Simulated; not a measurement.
# What Bi does to the states of an Ag surface

Bi on a (111) slab of Ag, 4 metal layers, one Bi atom per 2 × 2 cell, in a hollow between three metal atoms. Computed with PBE (a plane-wave cutoff of 420 eV and 6 × 6 × 1 k-points). Curves are smoothed (Gaussian, σ = 0.15 eV).

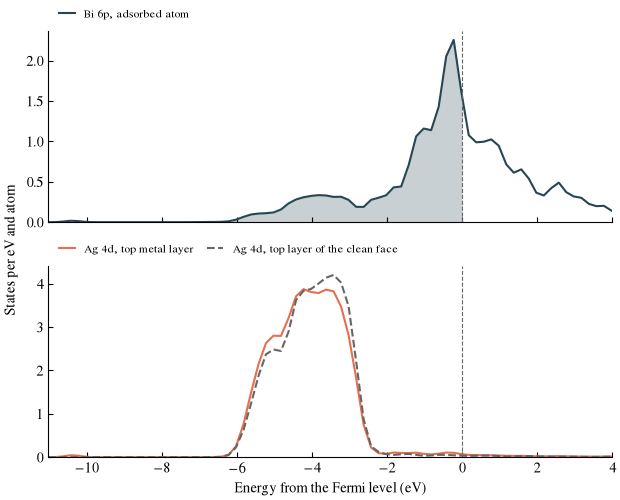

The filled Bi 6p states hold 3.4 electrons and peak at −0.2 eV. Counted from −8.8 eV up, the filled Ag 4d states of the top metal layer are centred at −4.1 eV, much as without Bi. The work function is 4.33 eV, against 4.49 eV for the clean face.

Spin–orbit coupling is left out. It splits the 6p states of Bi by over 1 eV, so the real states there look different.

Wall times of the underlying runs (PBE, cutoff 420 eV), all on 1 × NVIDIA GB200 with 8 threads of Arm Neoverse V2, shared host:

| run | formula | atoms | k-mesh | wall time |
| --- | --- | --- | --- | --- |
| relaxation of atoms and DOS | Ag | 4 | 18×18×1 | 3.1 s |
| SCF, states at listed k-points and DOS | Ag16Bi | 17 | 6×6×1 | 8.8 s |
